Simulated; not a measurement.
Geometry relaxation, with input and output: TaF5

- system: TaF5, SMILES F[Ta](F)(F)(F)F
- method: PBE/def2-SVP, RKS, core potentials def2-SVP

The geometry comes from this level: PBE0-D4/def2-TZVP. Figures and captions count atoms from 1; the log counts them from 0 in places.

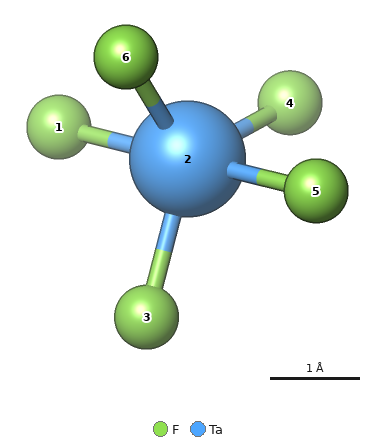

Fig. 1: The input geometry (ball-and-stick view, seen at a tilt; atoms are numbered from 1 in the order of the input). Sticks mark near contacts. Bond lengths as drawn: F–Ta 1.85 to 1.88 Å.

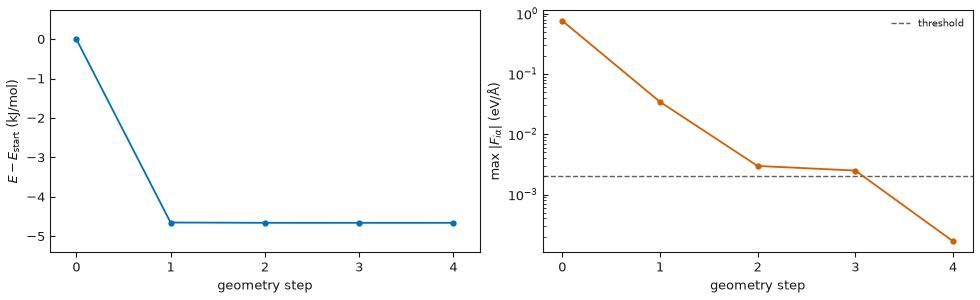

Fig. 2: Progress of the relaxation, step by step (the first geometry is step 0 here and step 1 in the log).

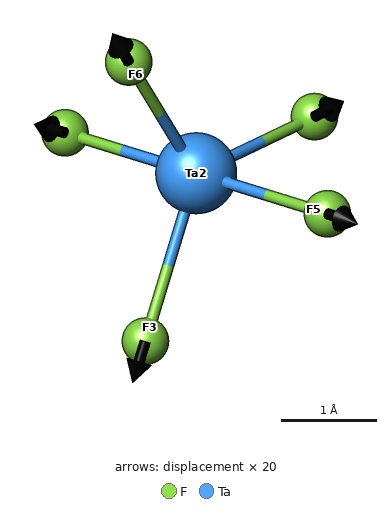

Fig. 3: The starting structure with the displacements as black arrows, magnified 20 times (ball-and-stick view, seen at a tilt). The two geometries are laid on each other by the best rigid fit. After 4 geometry steps the energy has fallen by 4.66 kJ/mol. Largest force component: 0.76 eV/Å at the start, 0.00017 eV/Å at the end. The largest moves after the best rigid fit, 0.023 Å, are those of F3, F4 and F6. Ta stays in place. Distances before and after: Ta2–F3 1.846 → 1.869 Å, F1–Ta2 1.876 → 1.898 Å. (Atoms are counted from 1 in the order of the input.)

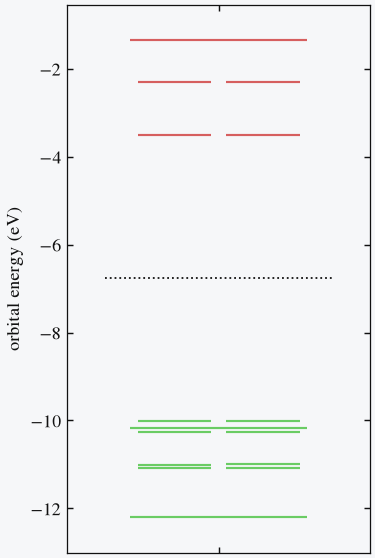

Fig. 4: Orbital energies near the frontier; the dotted line parts filled from empty levels, and levels within 0.02 eV of each other stand side by side. Highest filled −10.01 eV, lowest empty −3.50 eV, 6.51 eV apart.

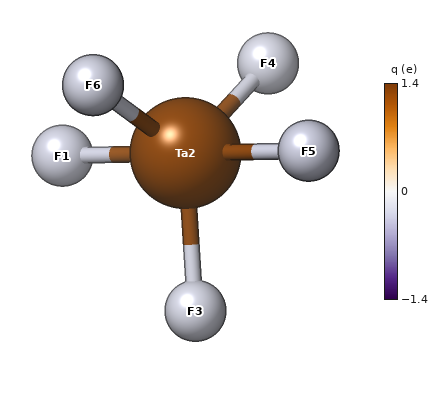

Fig. 5: Mulliken charges, as the colour of each atom (ball-and-stick view, seen at a tilt; atoms are numbered from 1 in the order of the input). By element: F −0.29 to −0.24 and Ta +1.31 e.

The input that produced these results follows, with the program's output.

## Input
```yaml
crystal:
  periodic: [false, false, false]
  atoms:
    - {symbol: F, position_ang: [-1.030170, -1.289830, 0.890600]}
    - {symbol: Ta, position_ang: [0.000080, -0.000050, 0.000020]}
    - {symbol: F, position_ang: [1.542230, -0.861760, 0.535750]}
    - {symbol: F, position_ang: [-0.806180, -0.458120, -1.596180]}
    - {symbol: F, position_ang: [1.030090, 1.290020, -0.890420]}
    - {symbol: F, position_ang: [-0.736030, 1.319740, 1.060250]}
basis:
  gaussian:
    orbitals: def2-SVP
total_charge: 0
hamiltonian:
  xc: {name: PBE}
relax:
  f_tol: 0.002
output:
  orbitals: {seedname: orbitals}
```

Launched with:
```bash
dft run in.yaml --threads 1 --pin off --max-ram 3480MiB --events-out events.jsonl --progress --plain --runs-dir runs
```

## What the program printed
```
The last accepted step is kept in runs//last_step.txt (removed where the run ends without a failure and the disk answers)
Functional definition: PBE
  name "PBE"
  parameter kappa = 0.804
  parameter beta = 0.06672455060314922
  exchange = pbe_x(kappa = kappa, mu = beta*pi^2/3)
  correlation = pbe_c(beta = beta)
1044 factors; their error is unknown
mean field evaluation 1: about -15114.4284 eV, gradient 7.4e1 eV
mean field evaluation 2: about -15021.7760 eV, gradient 2.5e2 eV
mean field evaluation 4: about -15122.8950 eV, gradient 1.5e1 eV
mean field evaluation 8: about -15123.2203 eV, gradient 1.9e-1 eV
mean field evaluation 16: about -15123.2204 eV, gradient 1.0e-5 eV
mean field -15123.22036520 eV, -555.7680975343 hartree, gradient 8.9e-6 eV, S^2 0.000000; 0 other end points of the search recorded, 0 dependent functions left out
the calculation of the forces begins
reference -15123.22043044 eV, -555.7680999315 hartree; 29, 29 occupied and 73, 73 virtual orbitals, 1044 factors
relax step   1: F+E_penalty+E_count = -15123.22036520 eV  Δ(F+E_penalty+E_count) = +0.000e0 eV  max|allowed force component| = 7.648e-1 eV/Å  Δτ_max = 0.0000 Å  (28 SCF iters, accepted)
these checks for a lower state are left out or cut short: starts, cluster_reference, orbital_swaps, neighbouring_geometries, increment
1044 factors; their error is unknown
mean field -15123.26857762 eV, -555.7698693080 hartree, gradient 1.5e-5 eV, S^2 0.000000; 0 other end points of the search recorded, 0 dependent functions left out
the calculation of the forces begins
reference -15123.26864314 eV, -555.7698717159 hartree; 29, 29 occupied and 73, 73 virtual orbitals, 1044 factors
relax step   2: F+E_penalty+E_count = -15123.26857762 eV  Δ(F+E_penalty+E_count) = -4.821e-2 eV  max|allowed force component| = 3.454e-2 eV/Å  Δτ_max = 0.0238 Å  (28 SCF iters, accepted)
these checks for a lower state are left out or cut short: starts, cluster_reference, orbital_swaps, neighbouring_geometries, increment
1044 factors; their error is unknown
mean field evaluation 32: about -15123.2687 eV, gradient 1.3e-5 eV
mean field -15123.26865705 eV, -555.7698722270 hartree, gradient 1.3e-5 eV, S^2 0.000000; 0 other end points of the search recorded, 0 dependent functions left out
the calculation of the forces begins
reference -15123.26872257 eV, -555.7698746348 hartree; 29, 29 occupied and 73, 73 virtual orbitals, 1044 factors
relax step   3: F+E_penalty+E_count = -15123.26865705 eV  Δ(F+E_penalty+E_count) = -7.943e-5 eV  max|allowed force component| = 2.976e-3 eV/Å  Δτ_max = 0.0015 Å  (29 SCF iters, accepted)
these checks for a lower state are left out or cut short: starts, cluster_reference, orbital_swaps, neighbouring_geometries, increment
1044 factors; their error is unknown
mean field -15123.26865705 eV, -555.7698722271 hartree, gradient 4.1e-5 eV, S^2 0.000000; 0 other end points of the search recorded, 0 dependent functions left out
the calculation of the forces begins
reference -15123.26872257 eV, -555.7698746348 hartree; 29, 29 occupied and 73, 73 virtual orbitals, 1044 factors
relax step   4: F+E_penalty+E_count = -15123.26865705 eV  Δ(F+E_penalty+E_count) = -1.202e-9 eV  max|allowed force component| = 2.498e-3 eV/Å  Δτ_max = 0.0008 Å  (20 SCF iters, accepted)
these checks for a lower state are left out or cut short: starts, cluster_reference, orbital_swaps, neighbouring_geometries, increment
1044 factors; their error is unknown
mean field -15123.26865812 eV, -555.7698722663 hartree, gradient 3.7e-5 eV, S^2 0.000000; 0 other end points of the search recorded, 0 dependent functions left out
the calculation of the forces begins
reference -15123.26872364 eV, -555.7698746741 hartree; 29, 29 occupied and 73, 73 virtual orbitals, 1044 factors
relax step   5: F+E_penalty+E_count = -15123.26865812 eV  Δ(F+E_penalty+E_count) = -1.068e-6 eV  max|allowed force component| = 1.681e-4 eV/Å  Δτ_max = 0.0004 Å  (19 SCF iters, accepted)
1044 factors; their error is unknown
mean field evaluation 64: about -15123.2687 eV, gradient 3.7e-5 eV
mean field -15123.26865812 eV, -555.7698722663 hartree, gradient 3.7e-5 eV, S^2 0.000000; 1 other end points of the search recorded, 0 dependent functions left out
the calculation of the forces begins
reference -15123.26872364 eV, -555.7698746741 hartree; 29, 29 occupied and 73, 73 virtual orbitals, 1044 factors
Total energy: -15123.26872364 eV, -555.7698746741 hartree
Atom 0 at    -1.041899    -1.305467     0.901228 Å, force    -0.000050    -0.000100     0.000064 eV/Å
Atom 1 at     0.000049    -0.000026     0.000019 Å, force     0.000143    -0.000165    -0.000074 eV/Å
Atom 2 at     1.561767    -0.872588     0.542666 Å, force    -0.000056     0.000031    -0.000019 eV/Å
Atom 3 at    -0.816913    -0.463412    -1.616261 Å, force    -0.000028    -0.000008    -0.000044 eV/Å
Atom 4 at     1.042791     1.304975    -0.900911 Å, force     0.000089     0.000074    -0.000056 eV/Å
Atom 5 at    -0.745776     1.336519     1.073279 Å, force    -0.000099     0.000168     0.000129 eV/Å
Dipole moment:    -0.000061     0.000036    -0.000018 e Å
```

## Trajectory as extended XYZ (Å, eV, eV/Å), 5 frames, from step=1 to step=5
```
6
Properties=species:S:1:pos:R:3:forces:R:3 step=1 energy=-15123.22036
F    -1.0302   -1.2898    0.8906   -0.4500  -0.5638   0.3892
Ta    0.0001   -0.0001    0.0000    0.0003  -0.0002   0.0001
F     1.5422   -0.8618    0.5357    0.7392  -0.4130   0.2569
F    -0.8062   -0.4581   -1.5962   -0.3868  -0.2191  -0.7648
F     1.0301    1.2900   -0.8904    0.4504   0.5636  -0.3891
F    -0.7360    1.3197    1.0602   -0.3531   0.6324   0.5077
6
Properties=species:S:1:pos:R:3:forces:R:3 step=2 energy=-15123.26858
F    -1.0432   -1.3063    0.9019    0.0277   0.0342  -0.0237
Ta    0.0001   -0.0001    0.0000   -0.0004   0.0003   0.0000
F     1.5618   -0.8727    0.5426   -0.0030   0.0017  -0.0010
F    -0.8165   -0.4638   -1.6164    0.0015   0.0013   0.0036
F     1.0433    1.3064   -0.9017   -0.0272  -0.0345   0.0237
F    -0.7454    1.3365    1.0736    0.0014  -0.0029  -0.0026
6
Properties=species:S:1:pos:R:3:forces:R:3 step=3 energy=-15123.26866
F    -1.0423   -1.3053    0.9012    0.0025   0.0026  -0.0019
Ta    0.0001   -0.0001    0.0000   -0.0004   0.0003  -0.0001
F     1.5617   -0.8726    0.5426    0.0021  -0.0011   0.0008
F    -0.8166   -0.4637   -1.6163   -0.0012  -0.0004  -0.0019
F     1.0425    1.3053   -0.9010   -0.0020  -0.0030   0.0020
F    -0.7455    1.3364    1.0735   -0.0010   0.0016   0.0011
6
Properties=species:S:1:pos:R:3:forces:R:3 step=4 energy=-15123.26866
F    -1.0419   -1.3056    0.9013    0.0020   0.0020  -0.0016
Ta    0.0001   -0.0001    0.0000   -0.0018   0.0014  -0.0001
F     1.5618   -0.8725    0.5428    0.0025  -0.0016   0.0006
F    -0.8172   -0.4631   -1.6161   -0.0005  -0.0012  -0.0023
F     1.0430    1.3050   -0.9009   -0.0015  -0.0024   0.0015
F    -0.7459    1.3364    1.0730   -0.0007   0.0018   0.0019
6
Properties=species:S:1:pos:R:3:forces:R:3 step=5 energy=-15123.26866
F    -1.0419   -1.3055    0.9012   -0.0001  -0.0001   0.0001
Ta    0.0000    0.0000    0.0000    0.0001  -0.0002  -0.0001
F     1.5618   -0.8726    0.5427   -0.0001   0.0000   0.0000
F    -0.8169   -0.4634   -1.6163    0.0000   0.0000   0.0000
F     1.0428    1.3050   -0.9009    0.0001   0.0001  -0.0001
F    -0.7458    1.3365    1.0733   -0.0001   0.0002   0.0001
```

## Summary

- outcome: converged
- total energy: −555.769875 hartree
- basis functions: 102
- largest force: 0.000 eV/Å
- SCF solution under orbital rotations: stable
- HOMO: −10.01 eV
- LUMO: −3.50 eV
- dipole moment: 0.00 D
- hardware: 1 thread of AMD EPYC (Zen 5), 64 GiB of memory available, shared host
- wall time: 7.8 s
- peak memory: 0.15 GiB
